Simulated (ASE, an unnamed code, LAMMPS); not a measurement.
# Random diamond-structure alloy of Si and Ge (64 atoms): geometry optimisation, part 2 of 2

Wanted: the relaxed structure of random diamond-structure alloy of Si and Ge (64 atoms) and its electronic structure.

unnamed code; Kohn-Sham DFT, PBE, PAW (set soft_2), plane waves.

The cell: 33 Si and 31 Ge. The host structure and its lattice constant were typed by rule, without a check against the phase diagram. Sampling is at Γ alone, for a cell whose shortest periodic width is 11 Å.

So far. Step 4 (Cell and atoms relaxed): The relaxation changed the energy by -7.05 meV/atom, and atoms moved by 0.01 Å r.m.s., 0.021 Å at most.

**5. Distances and neighbours after relaxation**

Bonds before and after, by the cutoffs listed below:

```
 pair  bonds before  bonds after  mean before (Å)  mean after (Å)  spread before (Å)  spread after (Å)
Si-Si            35           35            2.366           2.389              0.006             0.010
Si-Ge            62           62            2.401           2.428              0.007             0.011
Ge-Ge            31           31            2.434           2.472              0.006             0.009
```

Density 3.74 g/cm³, 22.02 Å³ an atom.

g(r), total and by pair (bins of 0.2 Å):

```
r (Å)  total  Si-Si  Si-Ge  Ge-Ge
 2.30   1.41   5.30   0.00   0.00
 2.50   4.55   1.05   5.80   5.90
 2.70   0.00   0.00   0.00   0.00
 2.90   0.00   0.00   0.00   0.00
 3.10   0.00   0.00   0.00   0.00
 3.30   0.00   0.00   0.00   0.00
 3.50   0.00   0.00   0.00   0.00
 3.70   0.00   0.00   0.00   0.00
 3.90   5.14   5.05   5.80   3.91
 4.10   1.55   1.15   1.49   2.16
 4.30   0.00   0.00   0.00   0.00
 4.50   0.60   0.64   0.47   0.84
 4.70   4.27   4.32   4.30   4.14
 4.90   0.00   0.00   0.00   0.00
 5.10   0.00   0.00   0.00   0.00
 5.30   0.00   0.00   0.00   0.00
 5.50   0.74   0.73   0.72   0.79
 5.70   0.93   0.91   0.98   0.84
 5.90   0.00   0.00   0.00   0.00
 6.10   2.79   2.79   2.83   2.70
 6.30   0.03   0.00   0.01   0.09
 6.50   0.00   0.00   0.00   0.00
 6.70   0.21   0.16   0.25   0.20
 6.90   4.25   4.00   4.54   3.91
 7.10   0.06   0.02   0.06   0.09
 7.30   2.58   2.62   2.58   2.55
 7.50   0.00   0.00   0.00   0.00
 7.70   0.00   0.00   0.00   0.00
```

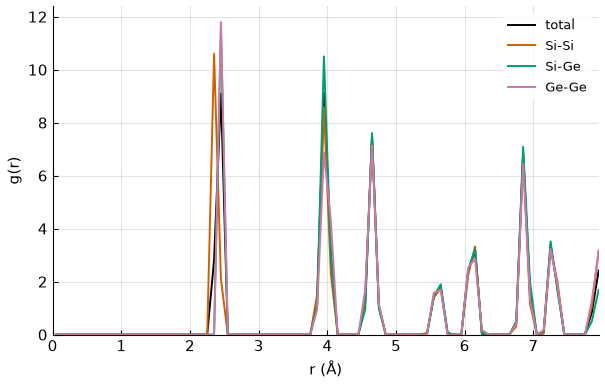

Pair distribution functions.

Bonds by pair of elements; cutoffs follow the first minimum of g(r), held within bounds set by covalent radii, and pairs that aren't listed don't count as bonded:

```
pair A-B  cutoff (Å)  bonds  mean length (Å)  spread (Å)  shortest (Å)  B about A  A about B
   Si-Si        2.83     35             2.39        0.01          2.37       2.12       2.12
   Si-Ge        2.83     62             2.43       0.011          2.41       1.88          2
   Ge-Ge        2.88     31             2.47       0.009          2.46          2          2
```

How many atoms have how many bonded neighbours:

```
element  mean   4
     Ge     4  31
     Si     4  33
```

Bond angles (no mean is given where the spread exceeds 20°):

```
   angle  count  mean (°)  spread (°)
Ge-Si-Si    108       110           1
Ge-Ge-Si    100       109           1
Si-Si-Si     51       110           1
Ge-Ge-Ge     43       109         0.9
Si-Ge-Si     43       110           1
```

Rings of the network by King's shortest-path rule, up to 12 atoms, one path for each pair of neighbours; H, halogens, alkali and alkaline-earth atoms are left out, and the last column divides by all other atoms, bonded or not:

```
ring size (atoms)  rings  per network atom
                6    127              1.98
```

By these cutoffs all Ge atoms have 4 and all Si atoms have 4 bonded neighbours. The Ge-Si-Si angle averages 110° with a spread of 1.0°. All rings counted have 6 atoms.

**6. Single point at the relaxed geometry**

One more single point at the end of the walk gives the fuller output and checks the residual forces.

input.yaml

```yaml
crystal:
  lattice:
    - [11.20848, -0.00011, 0.00075]
    - [-0.00011, 11.2133, 0.00293]
    - [0.00075, 0.00293, 11.21481]
  atoms:
    - { symbol: Si, position: [0.99925, 0.00075, 0.0015] }
    - { symbol: Si, position: [0.12401, 0.12455, 0.12493] }
    - { symbol: Si, position: [0.00073, 0.24615, 0.24704] }
    - { symbol: Ge, position: [0.12501, 0.36782, 0.37431] }
    - { symbol: Si, position: [0.24839, 0.00293, 0.2507] }
    - { symbol: Si, position: [0.37236, 0.12242, 0.37682] }
    - { symbol: Si, position: [0.24783, 0.25032, 0.00278] }
    - { symbol: Si, position: [0.37389, 0.37203, 0.12426] }
    - { symbol: Ge, position: [0.00378, 0.0016, 0.49949] }
    - { symbol: Si, position: [0.12658, 0.12623, 0.62423] }
    - { symbol: Ge, position: [0.99943, 0.24928, 0.75006] }
    - { symbol: Si, position: [0.12776, 0.37305, 0.87507] }
    - { symbol: Ge, position: [0.24859, 0.99807, 0.74852] }
    - { symbol: Ge, position: [0.37405, 0.12404, 0.8794] }
    - { symbol: Si, position: [0.24999, 0.24457, 0.50031] }
    - { symbol: Ge, position: [0.37107, 0.37345, 0.62471] }
    - { symbol: Ge, position: [0.00087, 0.49754, 0.99763] }
    - { symbol: Ge, position: [0.12667, 0.62786, 0.12199] }
    - { symbol: Ge, position: [0.00016, 0.75537, 0.2493] }
    - { symbol: Si, position: [0.12913, 0.87711, 0.37472] }
    - { symbol: Ge, position: [0.25171, 0.498, 0.24858] }
    - { symbol: Ge, position: [0.37585, 0.6275, 0.37648] }
    - { symbol: Si, position: [0.24807, 0.75452, 0.99793] }
    - { symbol: Ge, position: [0.37333, 0.87827, 0.12302] }
    - { symbol: Ge, position: [0.9981, 0.49683, 0.50121] }
    - { symbol: Ge, position: [0.12848, 0.62591, 0.62554] }
    - { symbol: Ge, position: [0.00171, 0.75248, 0.75406] }
    - { symbol: Si, position: [0.12381, 0.87752, 0.87926] }
    - { symbol: Si, position: [0.24833, 0.49753, 0.75185] }
    - { symbol: Ge, position: [0.37135, 0.62615, 0.87512] }
    - { symbol: Si, position: [0.25135, 0.75422, 0.49922] }
    - { symbol: Si, position: [0.37601, 0.87585, 0.6206] }
    - { symbol: Si, position: [0.50187, 0.99821, 0.99837] }
    - { symbol: Ge, position: [0.62676, 0.12204, 0.12293] }
    - { symbol: Ge, position: [0.49856, 0.2494, 0.25236] }
    - { symbol: Si, position: [0.62746, 0.37539, 0.37466] }
    - { symbol: Si, position: [0.74991, 0.99737, 0.24945] }
    - { symbol: Ge, position: [0.87351, 0.12619, 0.37226] }
    - { symbol: Si, position: [0.75313, 0.24628, 0.9985] }
    - { symbol: Ge, position: [0.87371, 0.37137, 0.12604] }
    - { symbol: Si, position: [0.49809, 0.99873, 0.49652] }
    - { symbol: Ge, position: [0.62665, 0.12243, 0.62227] }
    - { symbol: Ge, position: [0.50017, 0.24884, 0.75053] }
    - { symbol: Ge, position: [0.63011, 0.37455, 0.87498] }
    - { symbol: Si, position: [0.74995, 0.00092, 0.75524] }
    - { symbol: Si, position: [0.87524, 0.1226, 0.87721] }
    - { symbol: Si, position: [0.75018, 0.25296, 0.49861] }
    - { symbol: Si, position: [0.87098, 0.37427, 0.62554] }
    - { symbol: Ge, position: [0.50085, 0.49998, 0.00364] }
    - { symbol: Si, position: [0.62855, 0.6258, 0.1258] }
    - { symbol: Ge, position: [0.50398, 0.75228, 0.24891] }
    - { symbol: Si, position: [0.62447, 0.87921, 0.37419] }
    - { symbol: Si, position: [0.74701, 0.49851, 0.24851] }
    - { symbol: Ge, position: [0.87157, 0.62417, 0.37276] }
    - { symbol: Si, position: [0.74821, 0.75254, 0.00227] }
    - { symbol: Si, position: [0.87294, 0.87781, 0.12338] }
    - { symbol: Ge, position: [0.5037, 0.49952, 0.50136] }
    - { symbol: Si, position: [0.62658, 0.62368, 0.62699] }
    - { symbol: Ge, position: [0.50215, 0.75252, 0.74815] }
    - { symbol: Si, position: [0.62654, 0.87665, 0.87724] }
    - { symbol: Si, position: [0.75003, 0.50021, 0.74643] }
    - { symbol: Ge, position: [0.87022, 0.62542, 0.87509] }
    - { symbol: Ge, position: [0.74541, 0.75191, 0.50089] }
    - { symbol: Ge, position: [0.87389, 0.87831, 0.62827] }
kpoints:
  mp_grid: { grid: [1, 1, 1] }
hamiltonian:
  xc: pbe
scf:
  occupations: { method: fermi_dirac, width: 0.05 }
output:
  forces: true
  stress: true
  populations: true
  dos:
    method: { smearing: { sigma: 0.08 } }
    de: 0.1
    projected: { site_lists: { Ge: [Ge], Si: [Si] } }
  eigenvalues: true
  write_density: true
  write_potential: true
  volumetric_format: npy
  elf: true
```

Command:

```console
$ dft run input.yaml --threads 4 --pin off --max-ram 8192MiB --backend cpu --events-out ev --progress --plain --runs-dir out
```

Numbers of over 12 decimals in the logs are rounded to 6 here.

Log:

```text
[...]
Crystal: 64 atoms, lattice volume = 1409.523 Å³
Basis set: ecut = 420 eV, 27609 PW (Γ), exchange–correlation on 150×150×150 points (8 copies of the dense FFT grid, shifted against one another)
Bands: 347, of which v1, the nominal top of the filled ones, is band 283 counted from 1 (282 counted from 0)
Symmetry: 1 space group operations
[...]
k-points: 1
[...]
SCF iter   1: F=—  HF=-154117.568751 eV  |F-HF|=—  |Δ(HF+E_count)|=         —  Δρ=2.00e-3  dr2=9.42e-2  ethr=1.77e-3  ⟨swp⟩=6.0  Hψ=1228  notcnv=0  defer=29
[...]
SCF iter   8: F=-154117.540800 eV  HF=-154117.540800 eV  |F-HF|=6.20e-8  |Δ(HF+E_count)|=   3.02e-7  Δρ=1.71e-6  dr2=4.00e-8  ethr=1.77e-11  ⟨swp⟩=20.0  Hψ=3152  notcnv=0
SCF 1 converged in 8 iterations: F = -154117.540800 eV  dr2 = 4.00e-8
[...]
SCF converged after 8 iterations
Free energy (F): -154117.540800 eV
[...]
Internal energy: -154117.507224 eV  (E = F + TS)
E sigma→0 (E₀):  -154117.524012 eV
Entropy (-TS):   -0.033577 eV (-0.525 meV/atom)
Fermi energy:    7.308722 eV
[...]
--- Forces (eV/Å), atoms counted from 1 ---
  atom   1  Si    -0.00076453     0.00046238    -0.00019606
  atom   2  Si     0.00091248     0.00026721     0.00004512
  atom   3  Si     0.00011721     0.00031704     0.00021273
  atom   4  Ge     0.00002253    -0.00002237     0.00032598
  atom   5  Si    -0.00044015    -0.00011454    -0.00147965
  atom   6  Si    -0.00002940    -0.00037185     0.00049320
  atom   7  Si    -0.00043323    -0.00008962    -0.00003917
  atom   8  Si     0.00031885     0.00023905     0.00071326
  atom   9  Ge     0.00082155    -0.00075217     0.00022735
  atom  10  Si     0.00116494    -0.00038582    -0.00039560
  atom  11  Ge     0.00037521    -0.00009418     0.00096033
  atom  12  Si    -0.00015940    -0.00072871     0.00044036
  atom  13  Ge    -0.00012835     0.00032314    -0.00036377
  atom  14  Ge    -0.00111131    -0.00026964    -0.00012600
[...]
atom  63  Ge    -0.00029715     0.00078080     0.00066506
  atom  64  Ge    -0.00032181     0.00021743     0.00009878
  max |Σ_I F_I| component: 1.19e-5 eV/Å
--- Stress (GPa, compression-positive) ---
        0.006816       0.000344       0.000313
        0.000344       0.005313       0.000039
        0.000313       0.000039       0.004488
  P = ⅓ Tr σ = 0.0055 GPa (0.055 kbar)
--- Band table (eV) ---
[...]
--- Löwdin populations: 64 sites ---
  site symbol       q [e]
     0     Si      3.9691
     1     Si      3.9679
     2     Si      3.9150
[...]
63     Ge     13.9940
  spilling = 0.003182 (of n_electrons = 566.000000)
```

It took 13 s on 4 threads of Intel Xeon Platinum 8488C (Sapphire Rapids), shared host; peak memory 1.7 GiB; 45 s of CPU time.

The run gave:

* free energy: -154117.5408 eV
* free energy per atom: -2408.0866 eV/atom
* SCF cycles: 8
* pressure: 0.005539 GPa
* r.m.s. force component: 0.00062 eV/Å
* longest force: 0.00201 eV/Å
* Fermi energy: 7.309 eV
* spacing of highest filled and lowest empty level: 0.3856 eV
* levels partly filled by over 2 per cent: 1
* spilling of the projection: 0.003182

Löwdin charges by element (they lack the spilled electrons, 0.028 e an atom on average):

```
element  coordination  atoms  mean charge (e)  spread    least    most
     Ge           all     31          -0.0162  0.0178  -0.0584  0.0232
     Si           all     33           0.0698  0.0171   0.0309  0.0982
```

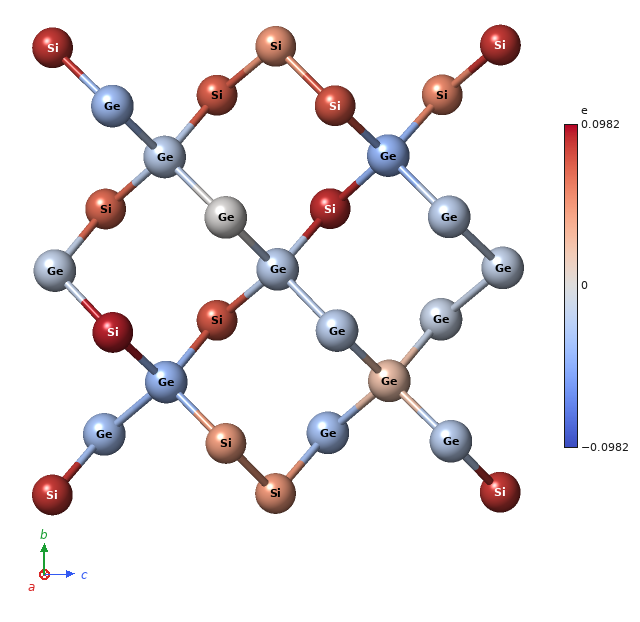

Atoms coloured by Löwdin charge. Drawn is a slice 5 Å thick, seen along the normal of the bc plane.

Charge against the make-up of the first shell:

```
Si neighbours of Ge  atoms  mean charge (e)
                  0      1            0.023
                  1      8            0.004
                  2     13           -0.016
                  3      8           -0.035
                  4      1           -0.058
```

Density of states as counts of states in windows of 1 eV (from the Fermi level), total and the larger projections:

```
from (eV)  to (eV)  total  Si p  Ge p  Si s  Ge s
      -18      -13    0.0   0.0   0.0   0.0   0.0
      -13      -12    2.0   0.0   0.0   0.9   1.1
      -12      -11   12.0   1.5   1.5   3.5   5.4
      -11      -10   32.0   4.3   4.1  11.1  12.3
      -10       -9    0.0   0.0   0.0   0.0   0.0
       -9       -8   36.0   7.0   5.9  11.5  11.4
       -8       -7    8.0   2.8   2.6   1.5   1.1
       -7       -6   18.5   5.3   3.8   4.3   4.9
       -6       -5    5.5   1.3   1.6   2.1   0.4
       -5       -4   31.3  15.8   8.9   3.5   2.8
       -4       -3   40.6  18.1  20.8   0.8   0.5
       -3       -2   23.6  12.9  10.5   0.0   0.0
       -2       -1   40.6  18.8  21.4   0.0   0.0
       -1        0    6.0   2.4   3.4   0.0   0.0
        0        1   31.7   9.9   7.6   5.5   6.0
        1        2   19.7   6.8   4.8   3.2   3.1
        2        3   25.3   7.4   8.2   2.8   2.2
        3        4   25.2  10.0   7.8   0.4   0.5
```

The curve was stored every 0.100 eV, coarse against its broadening of 0.08 eV, so these counts are rough.

Between -25 and -18 eV lie 310 more states.

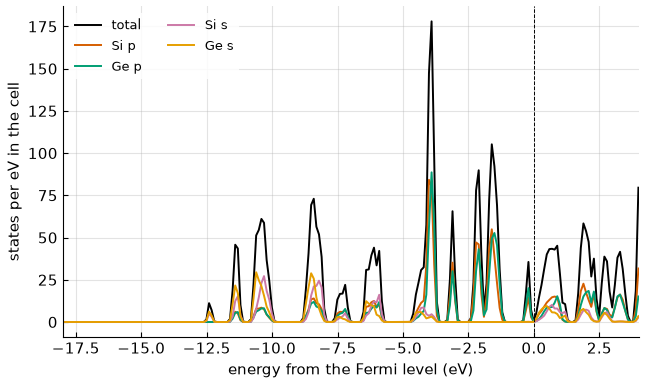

Total and projected density of states, with the broadening of the input.

The levels nearest the highest filled one (over half full), pooled over k-points and spins:

```
level less the highest filled one (eV)  occupation
                                 -1.19           2
                                 -1.15           2
                                 -1.09           2
                               -0.0287        1.98
                               -0.0173        1.98
                                     0        1.97
                                 0.386        0.06
                                 0.526       0.004
                                 0.568       0.002
                                 0.655           0
                                 0.700           0
                                 0.740           0
```

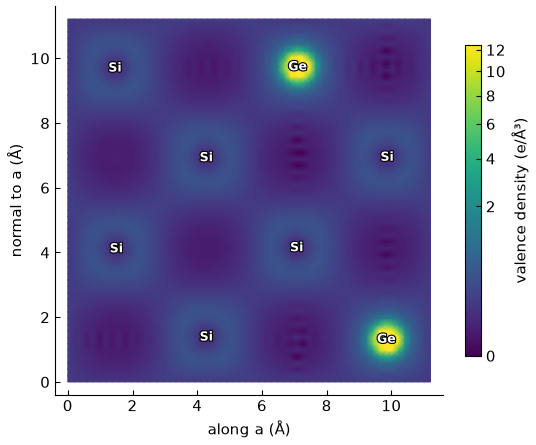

Valence density in the ac plane at fractional y = 0.001, with atoms of Si and Ge within 0.2 Å of it. It is the smooth field of the valence electrons, not physical close to the nuclei. The map starts off the cell's origin, so that atoms lie inside it. The colour scale is stretched toward low values.

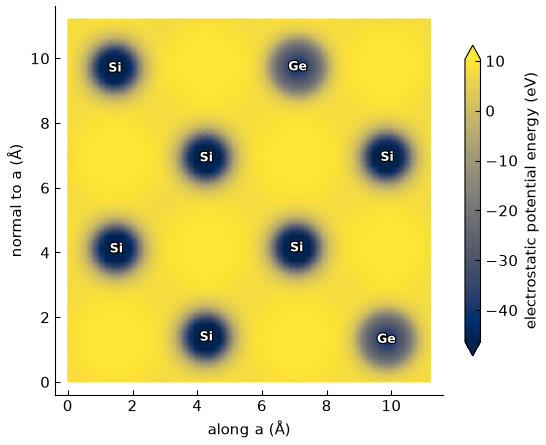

Electrostatic potential energy in the ac plane at fractional y = 0.001, with atoms of Si and Ge within 0.2 Å of it. With pseudopotentials it is smooth inside the atoms' cores, unlike the true potential. The map starts off the cell's origin, so that atoms lie inside it.

Mean Löwdin charges: Ge -0.02, Si +0.07 e (they miss 0.32 % of the electrons, so they add up to more than the cell's charge). Charges this small depend on the projection, at times even in sign. The charge on Ge changes by -0.020 e for each Si neighbour that takes the place of another kind, on average.

The surroundings of Ge11, whose charge lies farthest from its element's mean, nearest first, numbered as they follow in the input and with coordinates relative to it.

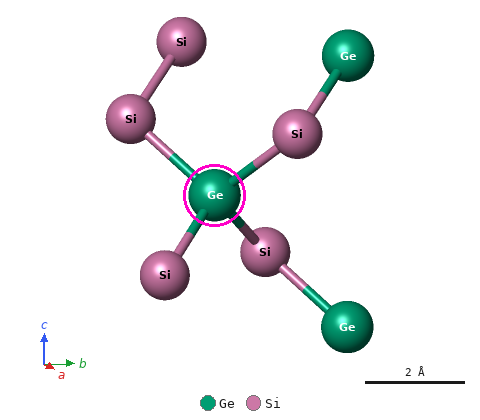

The atoms of the table, within 3.9 Å (arrows a, b, c point along x, y, z); some may hide others; the central atom is ringed.

```
atom      x      y      z  distance (Å)  bonds  Löwdin charge (e)
Ge11   0.00   0.00   0.00          0.00      4              -0.06
Si10   1.43  -1.38  -1.41          2.43      4               0.09
Si12   1.44   1.39   1.40          2.44      4               0.07
Si48  -1.44   1.40  -1.40          2.45      4               0.07
Si46  -1.39  -1.42   1.43          2.45      4               0.04
Si39  -2.76  -0.03   2.79          3.92      4               0.10
Ge17   0.02   2.78   2.78          3.93      4               0.00
Ge25  -0.02   2.78  -2.79          3.94      4               0.00
```

The column of bonds counts only the pairs Si-Si within 2.83 Å, Si-Ge within 2.83 Å, Ge-Ge within 2.88 Å; other neighbours, such as metal atoms beside each other in a compound, aren't counted, and periodic images can show an atom twice.

**7. With hamiltonian.xc = "pbesol"**

PBEsol restores the gradient expansion of exchange for slowly varying densities and usually gives shorter bonds in solids than PBE. Changed here: hamiltonian.xc = "pbesol".

This step: Kohn-Sham DFT, PBEsol, PAW (set soft_2), plane waves (unnamed code).

input.yaml, the sections that differ from step 6:

```yaml
crystal:
  lattice:
    - [11.082, 0.0, 0.0]
    - [0.0, 11.082, 0.0]
    - [0.0, 0.0, 11.082]
  atoms:
    [... the 64 atom lines of step 3 ...]
hamiltonian:
  xc: pbesol
output:
  forces: true
  stress: true
  populations: true
  dos:
    method: { smearing: { sigma: 0.1 } }
    de: 0.1
    projected: { site_lists: { Ge: [Ge], Si: [Si] } }
  eigenvalues: true
# kpoints, scf: as in step 6
```

Log:

```text
[...]
Crystal: 64 atoms, lattice volume = 1360.988 Å³
Basis set: ecut = 420 eV, 26745 PW (Γ), exchange–correlation on 150×150×150 points (8 copies of the dense FFT grid, shifted against one another)
Bands: 347, of which v1, the nominal top of the filled ones, is band 283 counted from 1 (282 counted from 0)
Symmetry: 1 space group operations
[...]
k-points: 1
[...]
SCF iter   1: F=—  HF=-152358.978507 eV  |F-HF|=—  |Δ(HF+E_count)|=         —  Δρ=1.69e-3  dr2=1.20e-1  ethr=1.77e-3  ⟨swp⟩=6.0  Hψ=1228  notcnv=0  defer=29
[...]
SCF iter   7: F=—  HF=-152358.928202 eV  |F-HF|=—  |Δ(HF+E_count)|=   9.25e-7  Δρ=4.57e-6  dr2=2.89e-7  ethr=2.38e-10  ⟨swp⟩=2.0  Hψ=594  notcnv=0  defer=32
SCF iter   8: F=-152358.928202 eV  HF=-152358.928202 eV  |F-HF|=1.07e-8  |Δ(HF+E_count)|=   2.08e-7  Δρ=1.14e-6  dr2=2.20e-8  ethr=1.77e-11  ⟨swp⟩=16.0  Hψ=1522  notcnv=0
SCF 1 converged in 8 iterations: F = -152358.928202 eV  dr2 = 2.20e-8
[...]
SCF converged after 8 iterations
Free energy (F): -152358.928202 eV
[...]
Internal energy: -152358.873575 eV  (E = F + TS)
E sigma→0 (E₀):  -152358.900888 eV
Entropy (-TS):   -0.054627 eV (-0.854 meV/atom)
Fermi energy:    7.598100 eV
[...]
Σ components = -152358.928202   (vs F -152358.928202, Δ=0.00e0)
--- Forces (eV/Å), atoms counted from 1 ---
  atom   1  Si    -0.02814747    -0.03101686    -0.00332664
  atom   2  Si    -0.03141605     0.06110378     0.05437302
  atom   3  Si    -0.01266323     0.00739114     0.00424246
  atom   4  Ge     0.03145516    -0.10930857    -0.00656067
[...]
atom  64  Ge    -0.04517868     0.03217326     0.05567985
  max |Σ_I F_I| component: 6.02e-6 eV/Å
--- Stress (GPa, compression-positive) ---
        0.351189      -0.000966       0.008530
       -0.000966       0.396854       0.009610
        0.008530       0.009610       0.416924
  P = ⅓ Tr σ = 0.3883 GPa (3.883 kbar)
--- Band table (eV) ---
[...]
--- Löwdin populations: 64 sites ---
  site symbol       q [e]
     0     Si      3.9707
     1     Si      3.9702
     2     Si      3.9056
[...]
63     Ge     13.9974
  spilling = 0.003092 (of n_electrons = 566.000000)
```

Wall time 10 s (4 threads); peak memory 1.7 GiB.

Geometry and reference: those of the single point at the start.

Forces differ from those of the single point at the start by 25 meV/Å r.m.s., 43 % of their size; the pressure by -2.5 GPa and the level spacing by -0.093 eV. It took 0.86 times the reference's time (shared host, so rough).

**8. What came out**

| Property | Result |
| --- | --- |
| energy change in the relaxation | -7.046 meV/atom |
| r.m.s. displacement | 0.01 Å |
| largest displacement | 0.021 Å |
| free energy per atom | -2408.0866 eV/atom |
| density | 3.744 g/cm³ |
| pressure | 0.005539 GPa |
| r.m.s. force component | 0.00062 eV/Å |
| spacing of highest filled and lowest empty level | 0.3856 eV |
| wall time of the 4 DFT runs | 70 s |

Relaxation lowers the energy by 7.05 meV/atom and moves atoms by 0.01 Å r.m.s.; the r.m.s. force component goes from 0.058 to 6.2e-4 eV/Å, the pressure goes from 2.9 to 0.0055 GPa, and the level spacing from 0.426 to 0.386 eV. Displacements are taken in the final cell, so they leave out its strain. By the final cutoffs no bond was broken or made. The cell grew by 3.6 % in volume. From the first step to the last the energy fell by 0.451 eV, across changes of basis, and the largest move was 0.021 Å (Ge4). The Ge-Ge bonds change most in mean length: from 2.434 Å (spread 0.006) to 2.472 Å (spread 0.009). With the cutoffs above, all Ge atoms have 4 and all Si atoms have 4 bonded neighbours. Between filled and empty levels lie 0.386 eV at Γ alone; the mesh holds the band edges only if they fold onto it, so the gap at this level can be narrower or closed, while semilocal functionals tend to narrow gaps against experiment. 1 level is partly filled, by over 2 %, under the smearing.

[Logs are printed without paths, hosts, clocks, repeated set-up lines and the standing remarks that a program may print on its own settings, such as how far it seeks lower states.]

[Hosts, paths, dates, database ids (printed as entryN), source tags and the programs' standing remarks are cut or masked in the printed files.]
